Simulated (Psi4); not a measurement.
Single-point calculation of CH₅NSi

CH₅NSi, SMILES C[Si]N, computed with M06-2X/def2-SVP, RKS (Psi4 1.11).

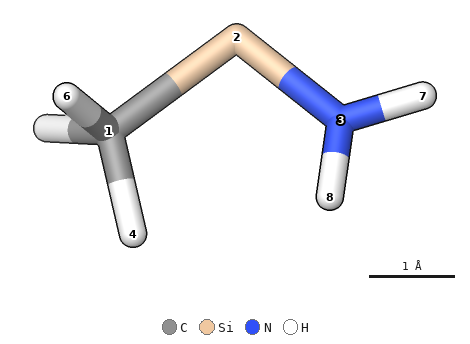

Figure 1. The structure as given in the input (stick view, seen at a tilt; atoms are numbered from 1 in the order of the input). Bond lengths as drawn: C–H 1.09 to 1.26 Å, C–Si 1.90 Å, H–N 1.01 Å and N–Si 1.71 Å.

Input file (calc.dat):
```
memory 1.6 GB

molecule molecule1 {
  0 1
  C
  Si 1 R2
  N 2 R3 1 A3
  H 1 R4 2 A4 3 D4
  H 1 R5 4 A5 2 D5
  H 1 R6 5 A6 4 D6
  H 3 R7 2 A7 1 D7
  H 3 R8 7 A8 2 D8

  R2 = 1.90419
  R3 = 1.708855
  A3 = 98.74789
  R4 = 1.2583
  A4 = 114.97525
  D4 = -19.72939
  R5 = 1.093918
  A5 = 108.76567
  D5 = 124.80471
  R6 = 1.097964
  A6 = 106.06045
  D6 = -115.95928
  R7 = 1.00786
  A7 = 121.72864
  D7 = -178.27487
  R8 = 1.010089
  A8 = 112.12626
  D8 = -179.70656
  symmetry c1
}

set {
  basis def2-SVP
}

e_tot, wfn = energy("m06-2x", return_wfn=True)
print_variables()
```

Run on 1 thread of AMD EPYC (Zen 3), 192 GiB of memory available, shared host.

Launch command:
```bash
psi4 -i calc.dat -o calc.out -n 1
```

What the program printed:
```
Psi4 1.11 release

   => Loading Basis Set <=

    Name: DEF2-SVP
    Role: ORBITAL
    Keyword: BASIS

         ---------------------------------------------------------
                                   SCF
                              RKS Reference
                        1 Threads,   1525 MiB Core
         ---------------------------------------------------------

  ==> Geometry <==

    Molecular point group: c1
    Full point group: C1

    Geometry (in Angstrom), charge = 0, multiplicity = 1:

       Center              X                  Y                   Z               Mass
    ------------   -----------------  -----------------  -----------------  -----------------
         C            0.000660343799     0.478241036531    -1.472193668363    12.000000000000
         SI           0.000660343799     0.478241036531     0.431996331637    27.976926534650
         N            0.000660343799    -1.210735044579     0.691890941933    14.003074004430
         H            0.385714361620    -0.595437440822    -2.003481557014     1.007825032230
         H            0.609251920820     1.300585455941    -1.859521099575     1.007825032230
         H           -1.025614204671     0.674943857933    -1.809230011375     1.007825032230
         H           -0.025146374688    -1.604284690998     1.619379199910     1.007825032230
         H            0.020425698723    -1.923595027216    -0.023454963081     1.007825032230

  Running in c1 symmetry.

  Rotational constants: A =      0.64671  B =      0.25152  C =      0.18747 [cm^-1]
  Rotational constants: A =  19387.98525  B =   7540.43401  C =   5620.26727 [MHz]
  Nuclear repulsion =   99.797396283044009

  Charge       = 0
  Multiplicity = 1
  Electrons    = 32
  Nalpha       = 16
  Nbeta        = 16

  ==> Algorithm <==

  SCF Algorithm Type is DF.
  DIIS enabled.
  MOM disabled.
  Fractional occupation disabled.
  Guess Type is SAD.
  Energy threshold   = 1.00e-06
  Density threshold  = 1.00e-06
  Integral threshold = 1.00e-12

  ==> Primary Basis <==

  Basis Set: DEF2-SVP
    Blend: DEF2-SVP
    Number of shells: 35
    Number of basis functions: 71
    Number of Cartesian functions: 74
    Spherical Harmonics?: true
    Max angular momentum: 2

  ==> DFT Potential <==

   => LibXC <=

    Version 7.1.2

   => Composite Functional: M06-2X <=

    Deriv               =              1
    GGA                 =           TRUE
    Meta                =           TRUE

    Exchange Hybrid     =           TRUE
    MP2 Hybrid          =          FALSE

   => Exchange Functionals <=

    1.0000   XC_HYB_MGGA_X_M06_2X

   => Exact (HF) Exchange <=

    0.5400               HF

   => Correlation Functionals <=

    1.0000   XC_MGGA_C_M06_2X

   => LibXC Density Thresholds  <==

    XC_MGGA_C_M06_2X:  1.00E-12
    XC_HYB_MGGA_X_M06_2X:  1.00E-15

   => Molecular Quadrature <=

    Radial Scheme          =       TREUTLER
    Pruning Scheme         =           NONE
    Nuclear Scheme         =       TREUTLER

    Blocking Scheme        =         OCTREE
    BS radius alpha        =              1
    Pruning alpha          =              1
    Radial Points          =             75
    Spherical Points       =            302
    Total Points           =         173018
    Total Blocks           =           1357
    Max Points             =            256
    Max Functions          =             71
    Weights Tolerance      =       1.00E-15

   => Loading Basis Set <=

    Name: (DEF2-SVP AUX)
    Role: JKFIT
    Keyword: DF_BASIS_SCF

  ==> Integral Setup <==

  DFHelper Memory: AOs need 0.016 GiB; user supplied 0.384 GiB.
  SCF_SUBTYPE=INCORE selected. In-core MEM_DF algorithm will be used.
  Using in-core AOs.

  ==> MemDFJK: Density-Fitted J/K Matrices <==

    J tasked:                   Yes
    K tasked:                   Yes
    wK tasked:                   No
    Memory [MiB]:               392
    Algorithm:                 Core
    Schwarz Cutoff:           1E-12
    Mask sparsity (%):       0.3967
    Fitting Condition:        1E-10

   => Auxiliary Basis Set <=

  Basis Set: (DEF2-SVP AUX)
    Blend: DEF2-UNIVERSAL-JKFIT
    Number of shells: 118
    Number of basis functions: 370
    Number of Cartesian functions: 437
    Spherical Harmonics?: true
    Max angular momentum: 4

  Cached 100.0% of DFT collocation blocks in 0.734 [GiB].

  Minimum eigenvalue in the overlap matrix is 1.2908578577E-02.
  Reciprocal condition number of the overlap matrix is 2.4819289397E-03.
    Using symmetric orthogonalization.

  ==> Pre-Iterations <==

  SCF Guess: Superposition of Atomic Densities via on-the-fly atomic UHF (no occupation information).

   -------------------------
    Irrep   Nso     Nmo
   -------------------------
     A         71      71
   -------------------------
    Total      71      71
   -------------------------

  ==> Iterations <==

                           Total Energy        Delta E     RMS |[F,P]|

   @DF-RKS iter SAD:  -384.44311414453028   -3.84443e+02   0.00000e+00
   @DF-RKS iter   1:  -384.84133910657602   -3.98225e-01   1.04250e-02 DIIS/ADIIS
   @DF-RKS iter   2:  -384.80034243935273    4.09967e-02   1.10997e-02 DIIS/ADIIS
   @DF-RKS iter   3:  -385.10716831020994   -3.06826e-01   1.20891e-03 DIIS/ADIIS
   @DF-RKS iter   4:  -385.11053069468272   -3.36238e-03   4.83945e-04 DIIS/ADIIS
   @DF-RKS iter   5:  -385.11113827004624   -6.07575e-04   8.37478e-05 DIIS
   @DF-RKS iter   6:  -385.11116043279748   -2.21628e-05   1.65285e-05 DIIS
   @DF-RKS iter   7:  -385.11116126012064   -8.27323e-07   2.95020e-06 DIIS
   @DF-RKS iter   8:  -385.11116129408344   -3.39628e-08   6.22545e-07 DIIS
  Energy and wave function converged.

  ==> Post-Iterations <==

   Electrons on quadrature grid:
      Ntotal   =   31.9999946819 ; deviation = -5.318e-06

    Orbital Energies [Eh]
    ---------------------

    Doubly Occupied:

       1A    -66.995421     2A    -14.751344     3A    -10.535665
       4A     -5.535495     5A     -3.847697     6A     -3.844831
       7A     -3.842457     8A     -0.942109     9A     -0.754818
      10A     -0.568685    11A     -0.564893    12A     -0.457194
      13A     -0.434133    14A     -0.393570    15A     -0.348683
      16A     -0.255030

    Virtual:

      17A     -0.001447    18A      0.078805    19A      0.093283
      20A      0.130069    21A      0.156905    22A      0.177340
      23A      0.197450    24A      0.208402    25A      0.251363
      26A      0.407592    27A      0.434840    28A      0.468448
      29A      0.473978    30A      0.518789    31A      0.567353
      32A      0.574589    33A      0.617866    34A      0.651349
      35A      0.667669    36A      0.688509    37A      0.730426
      38A      0.742256    39A      0.759850    40A      0.807308
      41A      0.810771    42A      0.850479    43A      0.897016
      44A      0.958453    45A      1.036095    46A      1.097031
      47A      1.308135    48A      1.321439    49A      1.329288
      50A      1.555520    51A      1.674523    52A      1.697073
      53A      1.773350    54A      1.801506    55A      1.821558
      56A      1.918225    57A      1.956452    58A      1.968696
      59A      2.179684    60A      2.212636    61A      2.244740
      62A      2.349004    63A      2.432085    64A      2.501250
      65A      2.553419    66A      2.622532    67A      2.816829
      68A      2.845951    69A      2.953248    70A      3.145445
      71A      3.328540

    Final Occupation by Irrep:
              A
    DOCC [    16 ]
    NA   [    16 ]
    NB   [    16 ]

  @DF-RKS Final Energy:  -385.11116129408344

   => Energetics <=

    Nuclear Repulsion Energy =             99.7973962830440087
    One-Electron Energy =                -728.0427408635976008
    Two-Electron Energy =                 259.8455009367315256
    DFT Exchange-Correlation Energy =     -16.7113176502613605
    Empirical Dispersion Energy =           0.0000000000000000
    VV10 Nonlocal Energy =                  0.0000000000000000
    Total Energy =                       -385.1111612940834448

Computation Completed

Properties will be evaluated at   0.000000,   0.000000,   0.000000 [a0]

Properties computed using the SCF density matrix

 Multipole Moments:

 ------------------------------------------------------------------------------------
     Multipole            Electronic (a.u.)      Nuclear  (a.u.)        Total (a.u.)
 ------------------------------------------------------------------------------------

 L = 1.  Multiply by 2.5417464519 to convert [e a0] to [Debye]
 Dipole X            :          0.0115037           -0.0331445           -0.0216408
 Dipole Y            :          1.2417367           -1.9995427           -0.7578060
 Dipole Z            :          3.6765854           -3.8140063           -0.1374209
 Magnitude           :                                                    0.7704692

 ------------------------------------------------------------------------------------

	total time  =         12 seconds =       0.20 minutes

  Variable Map:
  ----------------------------------------------------------------------------
  "CURRENT ENERGY"              =>    -385.111161294083
  "CURRENT REFERENCE ENERGY"    =>    -385.111161294083
  "DD SOLVATION ENERGY"         =>       0.000000000000
  "DFT FUNCTIONAL TOTAL ENERGY" =>    -385.111161294083
  "DFT TOTAL ENERGY"            =>    -385.111161294083
  "DFT VV10 ENERGY"             =>       0.000000000000
  "DFT XC ENERGY"               =>     -16.711317650261
  "GRID ELECTRONS ALPHA"        =>      15.999997340943
  "GRID ELECTRONS BETA"         =>      15.999997340943
  "GRID ELECTRONS TOTAL"        =>      31.999994681885
  "NUCLEAR REPULSION ENERGY"    =>      99.797396283044
  "ONE-ELECTRON ENERGY"         =>    -728.042740863598
  "PCM POLARIZATION ENERGY"     =>       0.000000000000
  "PE ENERGY"                   =>       0.000000000000
  "SCF ITERATION ENERGY"        =>    -385.111161294083
  "SCF ITERATIONS"              =>       8.000000000000
  "SCF TOTAL ENERGY"            =>    -385.111161294083
  "TWO-ELECTRON ENERGY"         =>     259.845500936732
  "XC GRID RADIAL POINTS"       =>      75.000000000000
  "XC GRID SPHERICAL POINTS"    =>     302.000000000000
  "XC GRID TOTAL POINTS"        =>  173018.000000000000

  Array Variable Map:
  ----------------------------------------------------------------------------
  "CURRENT DIPOLE"              =>      -0.021640787170 ... -0.137420893590 1 by 3
  "SCF DIPOLE"                  =>      -0.021640787170 ... -0.137420893590 1 by 3
  "SCF TOTAL ENERGIES"          =>    -384.443114144530 ... -385.111161294083 1 by 9

    Psi4 run time: 0:00:12.45
```

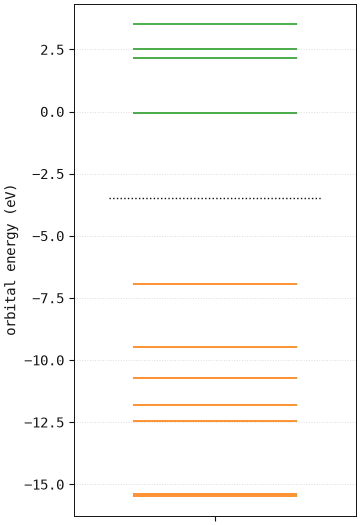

Figure 2. Orbital energies near the frontier; the dotted line parts filled from empty levels, and levels within 0.02 eV of each other stand side by side. Highest filled −6.94 eV, lowest empty −0.04 eV, 6.90 eV apart.

Summary:

```tsv
quantity	value
outcome	converged
total energy	−385.111161 hartree
basis functions	71
HOMO	−6.94 eV
LUMO	−0.04 eV
dipole moment	1.96 D
wall time	14 s
peak memory	0.97 GiB
```
